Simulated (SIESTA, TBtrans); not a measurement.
# Green-function transport: 2 layers of CdO(001) between Ta(100) leads (relaxed at zero bias, lead layers held), first of a series, part 4 of 4

Aim: the trend of the conductance over a series that starts from 2 layers of CdO(001) between Ta(100) leads (relaxed at zero bias, lead layers held). The current runs along the third cell vector; the first and last atoms are layers of the leads.

SIESTA 5.4.2 and TBtrans 5.4.2; PBE, numerical atomic orbitals (DZP), PseudoDojo norm-conserving files converted to PSML; Green functions with half-infinite leads (the session's first sound run).

So far, conductance (G₀): step 5 (T(E) at 0 V, 16 atoms, case layers 2) 0.0514; step 8 (20 atoms, case layers 4) 0.0232; step 9 (23 atoms, case layers 5) 0.0292; step 10 (24 atoms, case layers 6) 0.0324; step 11 (27 atoms, case layers 7) 0.0298.

### Step 12. The series together

The series side by side:

| case | conductance (G₀) |
| --- | --- |
| layers 2 | 0.05137 |
| layers 3 | 0.04234 |
| layers 4 | 0.02324 |
| layers 5 | 0.02918 |
| layers 6 | 0.03239 |
| layers 7 | 0.02977 |

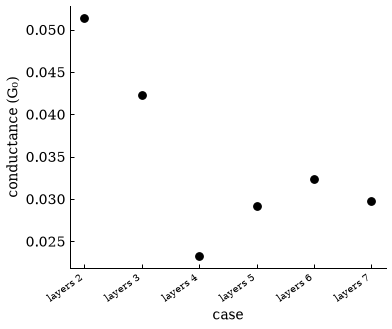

The series as plots.

The runs together. The transmission by energy, zero at the Fermi level:

| energy (eV) | layers 2 | layers 3 | layers 4 | layers 5 | layers 6 | layers 7 |
| --- | --- | --- | --- | --- | --- | --- |
| -1.000 | 0.0153 | 0.0161 | 0.00317 | 0.00218 | 2.0e-4 | 1.3e-4 |
| -0.800 | 0.0244 | 0.0196 | 0.00163 | 6.6e-4 | 0.00102 | 7.7e-5 |
| -0.760 | 0.0559 | 0.00952 | 0.00187 | 4.3e-4 | 3.2e-4 | 3.0e-4 |
| -0.600 | 0.0233 | 0.00339 | 0.0150 | 1.9e-4 | 5.5e-4 | 8.3e-5 |
| -0.400 | 0.0699 | 0.00533 | 0.00218 | 0.0136 | 3.1e-4 | 1.5e-4 |
| -0.200 | 0.0362 | 0.0315 | 0.00772 | 0.0320 | 0.0128 | 0.0149 |
| 0.000 | 0.0503 | 0.0499 | 0.0288 | 0.0216 | 0.0199 | 0.0330 |
| 0.120 | 0.0516 | 0.0222 | 0.0166 | 0.0412 | 0.0291 | 0.0222 |
| 0.200 | 0.0594 | 0.0193 | 0.0258 | 0.0359 | 0.0194 | 0.0166 |
| 0.400 | 0.0360 | 0.0300 | 0.0379 | 0.0127 | 0.0135 | 0.0191 |
| 0.440 | 0.0443 | 0.0349 | 0.0441 | 0.0130 | 0.0134 | 0.0277 |
| 0.520 | 0.0288 | 0.0578 | 0.0205 | 0.00558 | 0.00627 | 0.0258 |
| 0.560 | 0.0918 | 0.0307 | 0.0242 | 0.00418 | 0.00345 | 0.0372 |
| 0.600 | 0.0432 | 0.0343 | 0.0216 | 0.00313 | 0.00347 | 0.0181 |
| 0.680 | 0.0541 | 0.0342 | 0.0420 | 0.00262 | 0.00569 | 0.00822 |
| 0.720 | 0.0721 | 0.0258 | 0.0171 | 0.00660 | 0.00965 | 0.00465 |
| 0.800 | 0.0307 | 0.0331 | 0.0128 | 0.0171 | 0.0538 | 0.0335 |
| 0.920 | 0.0746 | 0.0830 | 0.0230 | 0.0549 | 0.0266 | 0.0138 |
| 1.000 | 0.106 | 0.0706 | 0.0480 | 0.0720 | 0.0536 | 0.0501 |

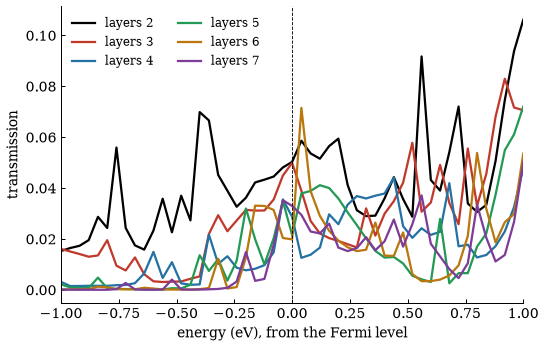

Transmission, plotted against energy.

### Step 13. The series

This step: conductance over a series of junctions (SIESTA post-processed).

The members are gathered to read the trend.

Table of conductance by layers:

| layers | conductance (G0 = 2e²/h, a cell) |
| --- | --- |
| 2.00 | 0.0514 |
| 3.00 | 0.0423 |
| 4.00 | 0.0232 |
| 5.00 | 0.0292 |
| 6.00 | 0.0324 |
| 7.00 | 0.0298 |

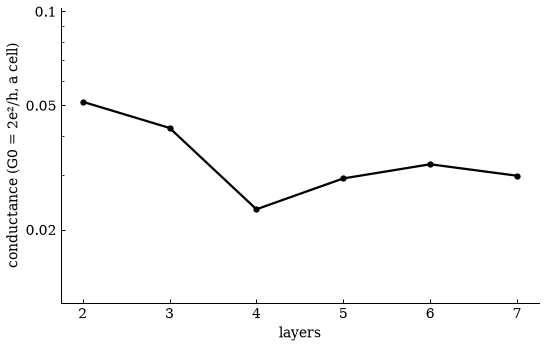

Conductance against layers.

### Step 14. The electrode run with other settings

This step: PBE, numerical atomic orbitals (QZVP), PseudoDojo norm-conserving files converted to PSML; periodic bulk run (SIESTA 5.4.2).

System of this step: principal layer of the lead. The cell holds 4 atoms: 4 Ta. Cell: a = 3.320 Å, b = 3.320 Å, c = 6.640 Å, α = 90.0°, β = 90.0°, γ = 90.0°. The structure's axis is c.

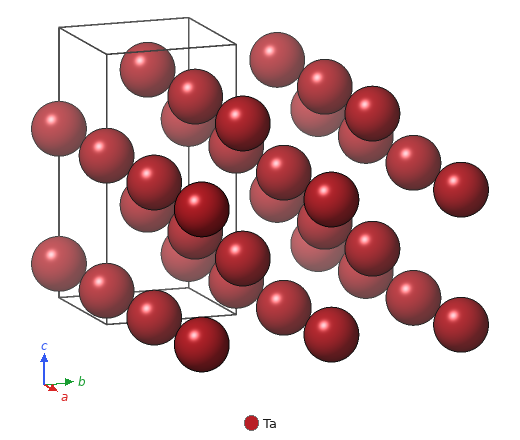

The cell of this step (tantalum red). 3×2×1 cells are drawn. Some periodic images of atoms are drawn too.

ELEC.fdf reads:

```
SystemLabel ELEC
NumberOfAtoms 4
NumberOfSpecies 3
%block ChemicalSpeciesLabel
  1 73 Ta
  2 8 O
  3 48 Cd
%endblock ChemicalSpeciesLabel
LatticeConstant 1.0 Ang
%block LatticeVectors
  3.320000 0.000000 0.000000
  0.000000 3.320000 0.000000
  0.000000 0.000000 6.640000
%endblock LatticeVectors
AtomicCoordinatesFormat Ang
%block AtomicCoordinatesAndAtomicSpecies
  0.000000 0.000000 0.830000 1
  1.660000 1.660000 2.490000 1
  0.000000 0.000000 4.150000 1
  1.660000 1.660000 5.810000 1
%endblock AtomicCoordinatesAndAtomicSpecies
XC.Functional GGA
XC.Authors PBE
PAO.BasisSize QZVP
PAO.EnergyShift 0.01 Ry
PAO.SplitNorm 0.15
Mesh.Cutoff 300 Ry
ElectronicTemperature 300 K
Spin non-polarized
MaxSCFIterations 50
SCF.MustConverge true
SCF.DM.Tolerance 0.0001
SCF.H.Tolerance 0.001 eV
SCF.Mixer.Method Pulay
SCF.Mixer.Weight 0.05
SCF.Mixer.History 10
WriteMullikenPop 1
%block kgrid.MonkhorstPack
  8 0 0 0.0
  0 8 0 0.0
  0 0 14 0.0
%endblock kgrid.MonkhorstPack
Diag.ParallelOverK true
TS.HS.Save true
TS.DE.Save true
```

Run with:

```bash
OMP_NUM_THREADS=1 mpirun -n 4 siesta ELEC.fdf > s0.v0.lead.out
```

Log:

```text
[citations, the echo of the input, basis dumps, timers and the abort block are left out]
Parallelisations: MPI
NetCDF support
NetCDF-4 support
Lua support
DFT-D3 support

Runtime information:

                           ***********************
                           *  WELCOME TO SIESTA  *
                           ***********************

 NOTE: Siesta V5 introduces some new defaults for basis-set generation
 NOTE: which might lead to slightly different numerical results.
 NOTE: Please see the manual for full details and compatibility measures.

reinit: Reading from file ELEC.fdf

reinit: -----------------------------------------------------------------------
reinit: System Name:
reinit: -----------------------------------------------------------------------
reinit: System Label: ELEC
reinit: -----------------------------------------------------------------------

initatom: Reading input for the pseudopotentials and atomic orbitals ----------
Species number:   1 Atomic number:   73 Label: Ta
Species number:   2 Atomic number:    8 Label: O
Species number:   3 Atomic number:   48 Label: Cd

size_name: Incorrect basis-size option specified, active options are:
  SZ or MINIMAL
  SZP, SZSP, SZ1P, SZP1
  DZ
  DZP, DZSP, DZP1, DZ1P or STANDARD
  DZDP, DZP2, DZ2P
  TZ
  TZP, TZSP, TZP1, TZ1P
  TZDP, TZP2, TZ2P
  TZTP, TZP3, TZ3P

stopping program
Stopping Program from Node:    0
stopping program
Stopping Program from Node:    0
```

Elapsed: 0.53 s, on 4 MPI ranks of Arm Neoverse V1, shared host; peak memory 0.24 GiB.

The program refused the input before any cycle.

The fault put into the input: an unknown basis size (basis = "QZVP").

The program knows SZ, DZ, TZ and their polarised forms alone.

### Step 15. Outcome

| Quantity | Value |
| --- | --- |
| conductance, layers 2 | 0.0514 G₀ |
| conductance, layers 7 | 0.0298 G₀ |
| largest force component left on a free atom in the relaxation shown, at its settings | 0.0496 eV/Å |

In words: The conductance goes from 0.0514 to 0.0298 G0 as the number of layers goes from 2 to 7, not monotonically: its largest value, 0.0514 G0, lies at 2 and its least, 0.0232 G0, at 4. In the case layers 2 the junction passes 2.0 % of what the lead's channels allow. In the case layers 6 T(E) doesn't run one way near the Fermi level; it lies from 0.020 to 0.072 within 0.08 eV. The transverse mesh and the energy step were not refined, so the conductance is not shown to be converged. The join to the bulk electrodes is poor in 4 of the transmission runs shown, as the density of states beside them shows, so differences of a few per cent between cases aren't significant. The barrier is strained to the lead's lattice, with one termination and registry; semilocal functionals give it too small a gap. Spin-orbit coupling is left out. Of the session's 26 records, 14 are not shown: repeated electrode runs and relaxations, cycles of the same form as earlier ones, some side tests of settings, or summaries that rest on unsound runs.

[Logs are printed without paths, hosts, clocks, repeated set-up lines and the standing remarks that a program may print on its own settings, such as how far it seeks lower states.]

[Hosts, paths, dates, database ids (printed as entryN), source tags and the programs' standing remarks are cut or masked in the printed files.]

[The hand estimate by Mott's formula is printed only where it lies within 25 % of the full integral.]
